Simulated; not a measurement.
# CH4ClFN2Si (SMILES N=C(F)[SiH](N)Cl): what the fields show

Input

```
crystal:
  periodic: [false, false, false]
  atoms:
    - {symbol: N, position_ang: [1.536713, -1.057103, -0.197726]}
    - {symbol: C, position_ang: [0.527786, -0.706507, -0.841859]}
    - {symbol: F, position_ang: [0.314522, -1.091413, -2.122636]}
    - {symbol: Si, position_ang: [-0.793217, 0.440129, -0.114685]}
    - {symbol: N, position_ang: [-0.436302, 0.493304, 1.532012]}
    - {symbol: Cl, position_ang: [-0.624031, 2.214649, -1.150449]}
    - {symbol: H, position_ang: [2.170006, -1.648294, -0.738475]}
    - {symbol: H, position_ang: [-2.163049, -0.037432, -0.385136]}
    - {symbol: H, position_ang: [-0.960898, 1.032549, 2.198856]}
    - {symbol: H, position_ang: [0.511569, 0.309018, 1.823098]}
basis:
  gaussian: {orbitals: def2-TZVPP}
hamiltonian: {xc: pbe0, dispersion: d4}
output: {orbitals: {seedname: orbitals}}
```

Run with:

```sh
dft run in.yaml --threads 4 --pin off --events-out ev --progress --plain --max-ram 10444MiB
```

Geometry: PBE0-D4/def2-TZVP.

Computed with RKS PBE0-D4/def2-TZVPP.

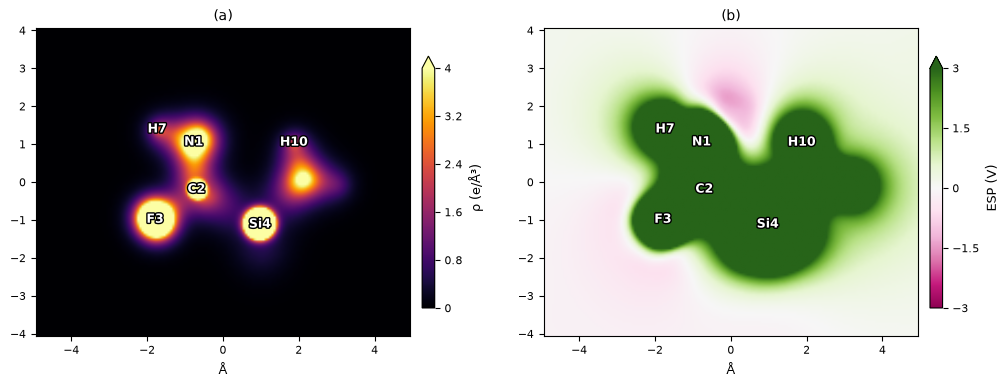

Figure 1. (a) total electron density; (b) electrostatic potential on the plane of atoms N1, C2 and F3.

**Interpret the plot.**

- The section cuts through N, C, F, Si and H sites.
- C–N (1.25 Å): the density is about 3 e/Å³ at the midpoint.
- C–F (1.35 Å): ρ is about 2.2 e/Å³ halfway, with its minimum of 1.7 e/Å³ about 0.5 Å from C.
- C–Si (1.89 Å): ρ at the midpoint is about 0.98 e/Å³.
- N–H (1.02 Å): ρ is about 2.9 e/Å³ halfway.
- In this plane, outside the dense part of the molecule, the potential is most negative (−1.4 V) near N1.

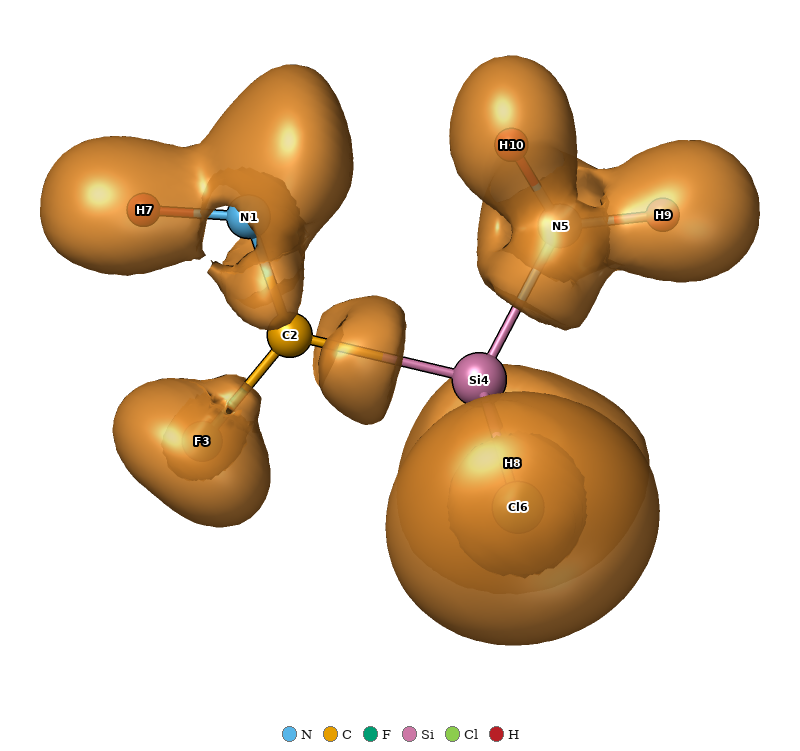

Figure 2. Isosurface of the electron localisation function at 0.75 (orange), seen across its widest extent. Only the valence region is drawn (cores and ρ < 0.01 e/Å³ removed).

**What do the ELF domains correspond to?**

At this value the surface marks out one region between bonded C–Si atoms (shared pairs), one region around a hydrogen nucleus, one region on Cl in which the atom's valence shell and bonds are merged, one region on F in which the atom's valence shell and bonds are merged and two joined regions spread over several atoms (H, N), in which their bonds and any lone pairs are merged. Profiles from the grid: C–N (1.25 Å): the ELF peaks at about 0.90 between the atoms; a short, multiple covalent bond. C–F (1.35 Å): the ELF peaks at about 0.80 between the atoms, as expected for a polar covalent bond.

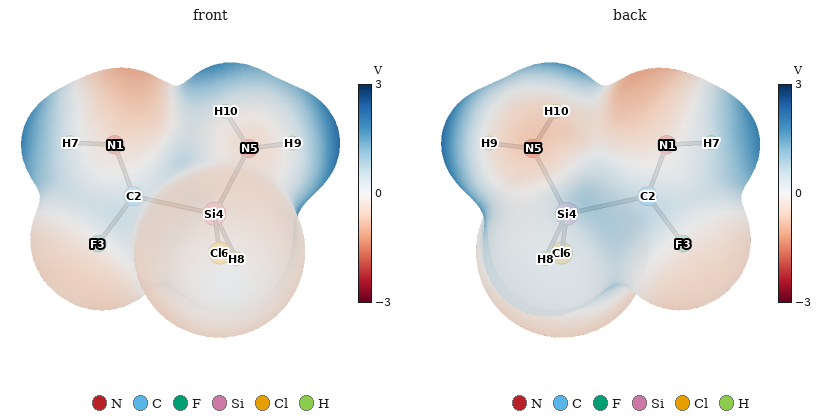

Figure 3. The molecular electrostatic potential painted on the density surface at 0.002 e/bohr³, seen from the front and from behind; the colour scale runs from red (negative) to blue (positive).

**Describe the electrostatic potential map.**

The most negative region (about −1.0 V, or −23 kcal/mol for a unit charge) lies over N1, the most positive (about +2.2 V, or +51 kcal/mol for a unit charge) over H9. N1 is a likely acceptor of a hydrogen bond.

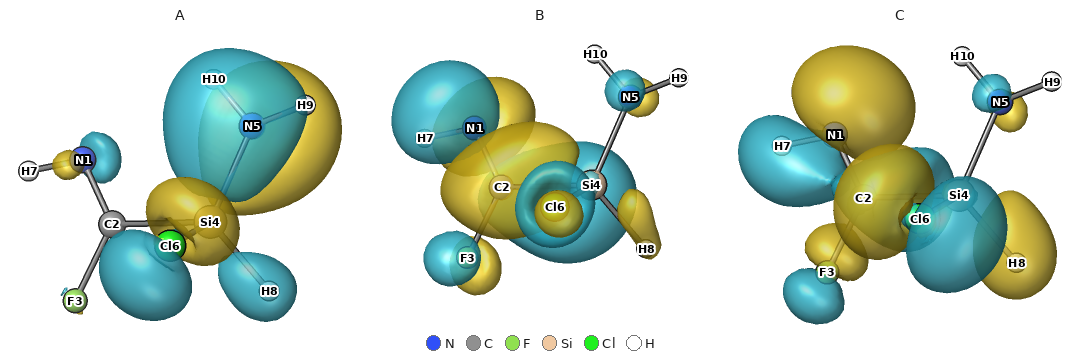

Figure 4. Three frontier orbitals at ±0.1 Å⁻³ᐟ² (yellow and cyan are the two phases), in no order.

**Order the three orbitals by energy and name them.**

C is the HOMO−1 (−8.70 eV). Its weight (Hirshfeld) is mainly on N1 (about 35 %), Cl6 (about 25 %), C2 (about 10 %), Si4 (about 10 %) and F3 (about 5 %). A is the HOMO (−8.12 eV). It lies mainly on N5 (about 65 %), Cl6 (about 10 %) and Si4 (about 10 %). B is the LUMO (−0.93 eV). Its weight (Hirshfeld) is mainly on C2 (about 35 %), N1 (about 30 %), Si4 (about 20 %) and Cl6 (about 5 %); π-antibonding (π*) across C2–N1.

**What is the HOMO–LUMO gap?**

7.19 eV between the orbital energies.

Run time: the PBE0-D4/def2-TZVPP single point behind this (10 atoms in its input) took 1.9 s on 4 threads of Intel Xeon 6975P-C. The host was shared with other jobs. The program was a development build.
